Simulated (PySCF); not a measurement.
```yaml
atoms:
  - { symbol: C, position_ang: [1.6135, 3.1169, 0.1834] }
  - { symbol: C, position_ang: [1.2926, 1.9846, -0.0558] }
  - { symbol: P, position_ang: [0.8206, 0.3205, -0.4774] }
  - { symbol: O, position_ang: [0.8525, 0.0169, -1.9098] }
  - { symbol: C, position_ang: [1.9564, -0.6651, 0.5389] }
  - { symbol: C, position_ang: [2.6360, -1.6403, -0.0370] }
  - { symbol: C, position_ang: [-0.7999, 0.1513, 0.3045] }
  - { symbol: C, position_ang: [-1.8008, -0.3314, -0.4188] }
  - { symbol: C, position_ang: [-3.1905, -0.5480, 0.0621] }
  - { symbol: H, position_ang: [1.8938, 4.1070, 0.4012] }
  - { symbol: H, position_ang: [2.0330, -0.4286, 1.5901] }
  - { symbol: H, position_ang: [3.3223, -2.2777, 0.4977] }
  - { symbol: H, position_ang: [2.5152, -1.8212, -1.0940] }
  - { symbol: H, position_ang: [-0.9074, 0.4392, 1.3402] }
  - { symbol: H, position_ang: [-1.6009, -0.5927, -1.4513] }
  - { symbol: H, position_ang: [-3.3023, -0.2441, 1.1002] }
  - { symbol: H, position_ang: [-3.8869, 0.0198, -0.5539] }
  - { symbol: H, position_ang: [-3.4559, -1.6007, -0.0320] }
```

Geometry: GFN2-xTB.

Computed with PBE0/pcSseg-1, SCF density, gas phase, non-relativistic in PySCF.

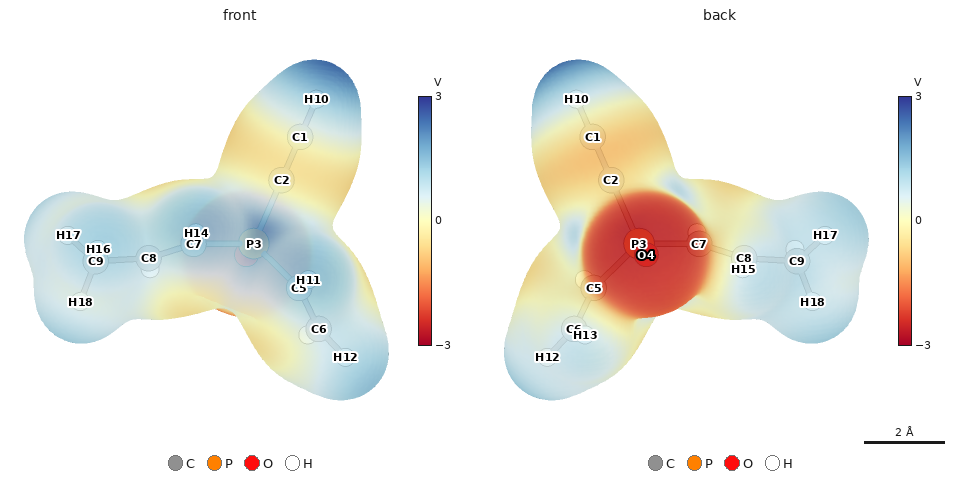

C7H9OP. The electrostatic potential painted on the density surface at 0.004 e/bohr³, seen from the front and from behind; the colour scale runs from red (negative) to blue (positive).

**Which sites attract a positive test charge, and which a negative one?**

A positive charge is drawn to the negative regions and a negative charge to the positive ones. The most negative region (about −2.5 V) lies over O4, the most positive (about +2.3 V) over H10. O4 is a likely acceptor of a hydrogen bond.

**What dipole moment does the calculation give?**

Its dipole moment is 3.64 D.

Cost: the PBE0/pcSseg-1 NMR shielding run behind this (18 atoms in its input) needed 2.2 min on one thread (processor not recorded).
